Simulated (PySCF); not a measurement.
# What a change does: excited-state calculation on Ge₂HF₅

System: Ge₂HF₅, SMILES [F][GeH]([F])[Ge]([F])([F])[F].
Method of the first run: TDDFT HF/def2-SVPD, vertical, gas phase, core orbitals frozen in the response (PySCF 2.14.0).

The geometry comes from this level: PBE0-D3(BJ)/def2-SVP. Text and figures count atoms from 1; the logs count them from 0 in places.

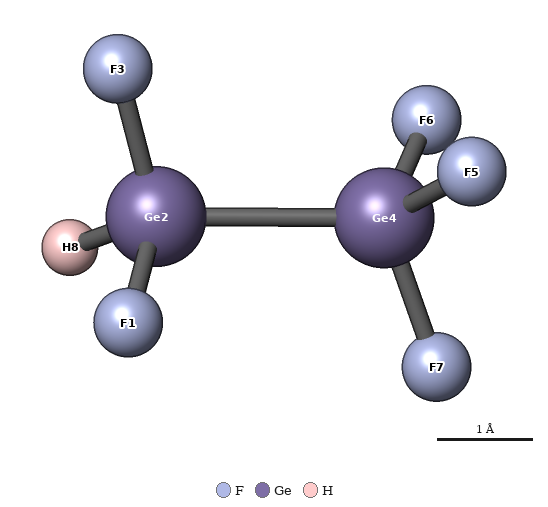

The input geometry (ball-and-stick view, seen at a tilt; atoms are numbered from 1 in the order of the input). Sticks mark near contacts.

The input, the first run:
```
{"job": {"kind": "uv", "xc": "HF", "basis": "def2-SVPD", "ip": true}, "charge": 0, "multiplicity": 1}
F     -1.561338    -1.216826     1.285861
Ge    -1.233915    -0.129273    -0.012066
F     -1.862909     1.398661     0.482229
Ge     1.180194     0.096817    -0.096688
F      1.883688     0.735671     1.330979
F      1.672345     1.115618    -1.391469
F      1.935533    -1.421333    -0.378788
H     -1.958629    -0.598475    -1.272430
```

The first line tells a small driver script what to run in PySCF; the rest is the geometry in Å.

Launched with:
```bash
OMP_NUM_THREADS=1 python <driver script> task.json out
```

Hardware: 1 CPU thread, shared host.

Output (the first run):
```
final grid: 89472 points
cycle   1  E = -4647.5777381893  dE = -1.136e+00  |g| = 1.064e+00  |ddm| = 3.936e+00
cycle   2  E = -4647.7245417102  dE = -1.468e-01  |g| = 7.441e-01  |ddm| = 2.036e+00
cycle   3  E = -4647.8092631521  dE = -8.472e-02  |g| = 6.332e-02  |ddm| = 6.377e-01
cycle   4  E = -4647.8107980495  dE = -1.535e-03  |g| = 1.644e-02  |ddm| = 1.394e-01
cycle   5  E = -4647.8109438019  dE = -1.458e-04  |g| = 4.183e-03  |ddm| = 5.512e-02
cycle   6  E = -4647.8109514700  dE = -7.668e-06  |g| = 1.861e-03  |ddm| = 1.073e-02
cycle   7  E = -4647.8109529869  dE = -1.517e-06  |g| = 5.499e-04  |ddm| = 4.588e-03
cycle   8  E = -4647.8109531548  dE = -1.680e-07  |g| = 1.818e-04  |ddm| = 1.731e-03
cycle   9  E = -4647.8109531645  dE = -9.672e-09  |g| = 4.196e-05  |ddm| = 3.950e-04
cycle  10  E = -4647.8109531651  dE = -5.602e-10  |g| = 8.032e-06  |ddm| = 9.971e-05
converged SCF energy = -4647.8109531651

Static polarisability (au): isotropic 47.805, principal 44.124 44.758 54.532

Singlet excitations
state   eV       nm        f      main configurations
  1   8.4795    146.2   0.03905   H->L+1 0.52, H->L 0.39
  2   8.7308    142.0   0.16514   H->L 0.48, H->L+1 0.37
  3   9.6886    128.0   0.88538   H->L+2 0.63, H->L+4 0.12, H->L+3 0.08
  4  11.1439    111.3   0.19168   H-1->L+1 0.37, H-1->L 0.22, H->L+6 0.14
  5  11.4054    108.7   0.26188   H-1->L 0.27, H->L+5 0.16, H-1->L+1 0.14
  6  11.5525    107.3   0.25415   H->L+3 0.53, H->L+2 0.14, H->L+5 0.13
  7  11.8839    104.3   0.02024   H->L+6 0.29
  8  11.9075    104.1   0.09822   H->L+4 0.44, H-1->L 0.09
  9  11.9250    104.0   0.03586   H->L+5 0.15, H-2->L+1 0.15
 10  11.9328    103.9   0.01920   H-3->L+2 0.21, H->L+6 0.09, H-3->L+3 0.09

Triplet excitations (Tamm-Dancoff, eV): 7.0598 7.1570 7.7533 9.4801
Vertical ionisation energy (delta-SCF) = 12.8101 eV
```

The input of the second run differs as follows (lines with − go, lines with + come):
```diff
-"xc": "HF"
+"xc": "LDA"
```

What does this change do to the results?

The total energies belong to different methods, so their difference says nothing on which is more stable or more accurate. The HOMO goes from −13.76 to −8.98 eV. The LUMO goes from 1.27 to −3.18 eV. The dipole moment goes from 3.13 to 2.92 D. The lowest excitation goes from 8.48 to 6.41 eV. The strongest computed line goes from 9.69 to 6.69 eV (the strongest in each run, whichever transition that is). The method changes from HF to LDA. Exact exchange removes part of the self-interaction error of semilocal functionals, which pushes filled and empty levels apart. The SCF takes 14 iterations against 10.

Output (the second run):
```
coarse grid: 43808 points
cycle   1  E = -4643.4221527186  dE = -4.810e-01  |g| = 1.399e+00  |ddm| = 4.139e+00
cycle   2  E = -4641.6381162611  dE =  1.784e+00  |g| = 3.577e+00  |ddm| = 4.969e+00
cycle   3  E = -4643.7010640838  dE = -2.063e+00  |g| = 3.506e-01  |ddm| = 3.537e+00
cycle   4  E = -4643.7143642198  dE = -1.330e-02  |g| = 1.409e-01  |ddm| = 4.364e-01
cycle   5  E = -4643.7160481701  dE = -1.684e-03  |g| = 9.218e-02  |ddm| = 1.548e-01
cycle   6  E = -4643.7174748668  dE = -1.427e-03  |g| = 1.162e-02  |ddm| = 7.474e-02
cycle   7  E = -4643.7175042508  dE = -2.938e-05  |g| = 4.646e-03  |ddm| = 1.931e-02
cycle   8  E = -4643.7175076895  dE = -3.439e-06  |g| = 1.435e-03  |ddm| = 4.085e-03
final grid: 89472 points
cycle   9  E = -4643.7172887258  dE =  8.076e-07  |g| = 2.987e-03  |ddm| = 4.424e-03
cycle  10  E = -4643.7172818944  dE =  6.831e-06  |g| = 7.021e-03  |ddm| = 7.965e-03
cycle  11  E = -4643.7172902275  dE = -8.333e-06  |g| = 3.960e-04  |ddm| = 5.647e-03
cycle  12  E = -4643.7172902519  dE = -2.440e-08  |g| = 1.217e-04  |ddm| = 4.883e-04
cycle  13  E = -4643.7172902545  dE = -2.579e-09  |g| = 2.821e-05  |ddm| = 1.400e-04
cycle  14  E = -4643.7172902546  dE = -8.913e-11  |g| = 3.054e-06  |ddm| = 3.477e-05
converged SCF energy = -4643.7172902546

Static polarisability (au): isotropic 60.950, principal 54.929 55.321 72.600

Singlet excitations
state   eV       nm        f      main configurations
  1   6.4120    193.4   0.01320   H->L+1 0.96
  2   6.5071    190.5   0.04462   H->L+2 0.78, H->L 0.18
  3   6.6876    185.4   0.31250   H->L 0.72, H->L+2 0.19
  4   7.2930    170.0   0.00001   H-1->L 0.99
  5   7.4448    166.5   0.00114   H-3->L 0.89
  6   7.5113    165.1   0.00030   H-1->L+1 0.57, H-4->L 0.29, H-2->L 0.10
  7   7.5413    164.4   0.01013   H-2->L 0.76, H-4->L 0.08
  8   7.5565    164.1   0.00115   H-5->L 0.73, H-1->L+2 0.12
  9   7.6059    163.0   0.00528   H-4->L 0.52, H-1->L+1 0.33
 10   7.6651    161.8   0.00003   H-6->L 0.64, H-1->L+2 0.30

Triplet excitations (Tamm-Dancoff, eV): 5.5565 5.8911 6.0131 7.1001
Vertical ionisation energy (delta-SCF) = 11.9463 eV
Vertical electron affinity (delta-SCF) = 0.4900 eV
```

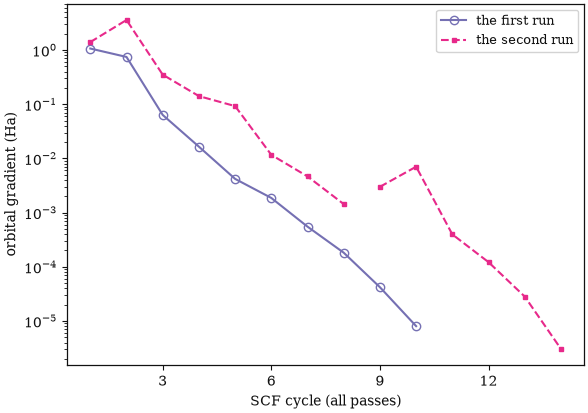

Convergence of the two runs: orbital gradient against the SCF cycle. A break in a curve parts two SCF passes (coarse and final grid). The first run takes 10 cycles in all, and the second run takes 14.

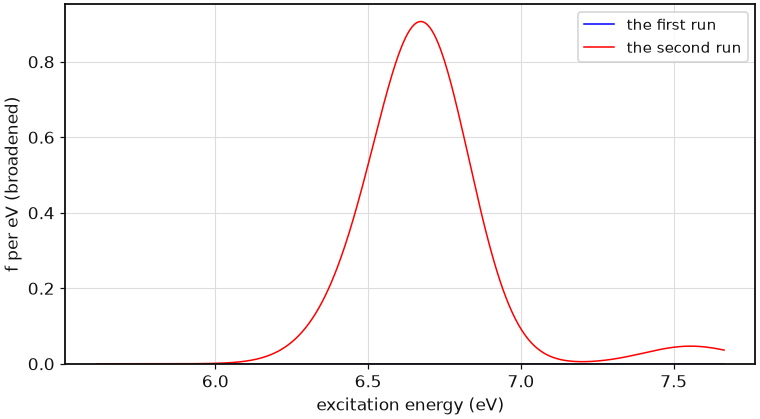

Absorption of the two runs from their computed states, each broadened by a Gaussian of 0.35 eV full width; the range ends where the shorter list of states ends.

The two runs side by side:

```csv
quantity,the first run,the second run
outcome,converged,converged
total energy (hartree),−4647.810953,−4643.717290
HOMO (eV),−13.76,−8.98
LUMO (eV),1.27,−3.18
dipole moment (D),3.13,2.92
lowest excitation (eV),8.48,6.41
SCF iterations,10,14
strongest computed line (eV),9.69,6.69
basis functions,199,199
wall time (shared host),40 s,79 s
```

For both runs: Spin–orbit coupling is left out, which matters for the heavy atoms.

Hardware for the timed runs behind this: one thread of Arm Neoverse V1. The machines were shared with other jobs.
